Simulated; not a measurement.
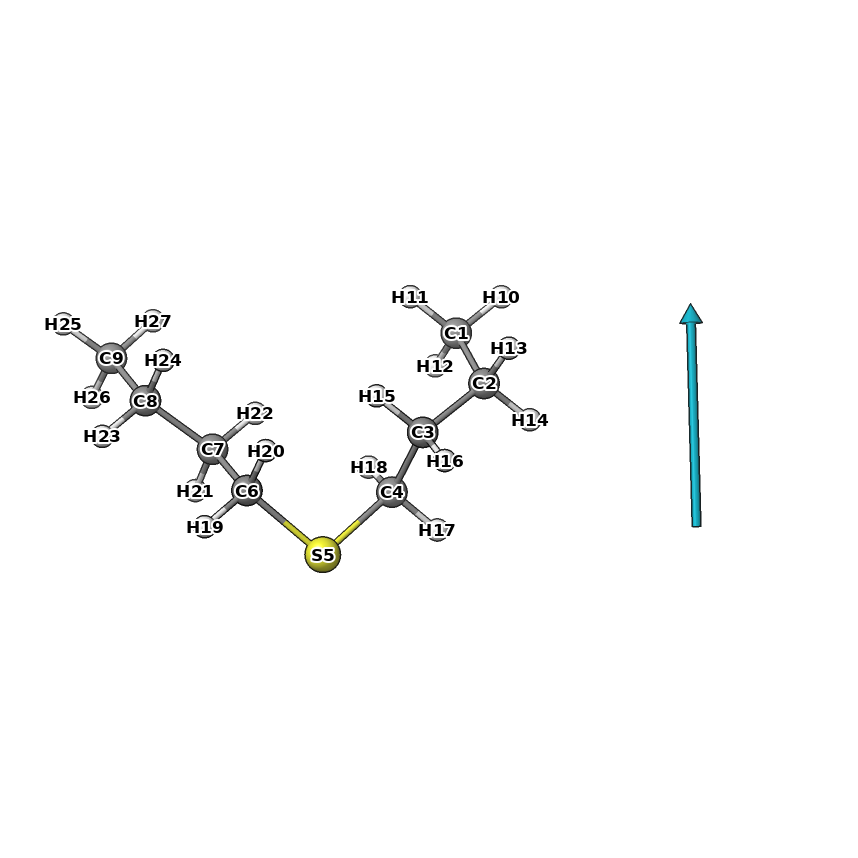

The arrow beside the molecule shows the direction of the dipole moment, from the negative to the positive end (its length means nothing). The geometry was computed by an optimisation with PBE0-D4/def2-TZVP. No frequency run is at hand to confirm it as a minimum. Properties computed with RKS PBE-D4/def2-TZVPP.

Q: Estimate the dipole moment.

A: 1.74 D; it points from the side of S5 to the side of H10, H11 (the outermost atoms at the two ends).

Timing: the PBE-D4/def2-TZVPP single point behind this needed 31 s of wall time on one NVIDIA H100 GPU, with 5 threads of AMD EPYC 7R13. Shared host and GPU; development build.
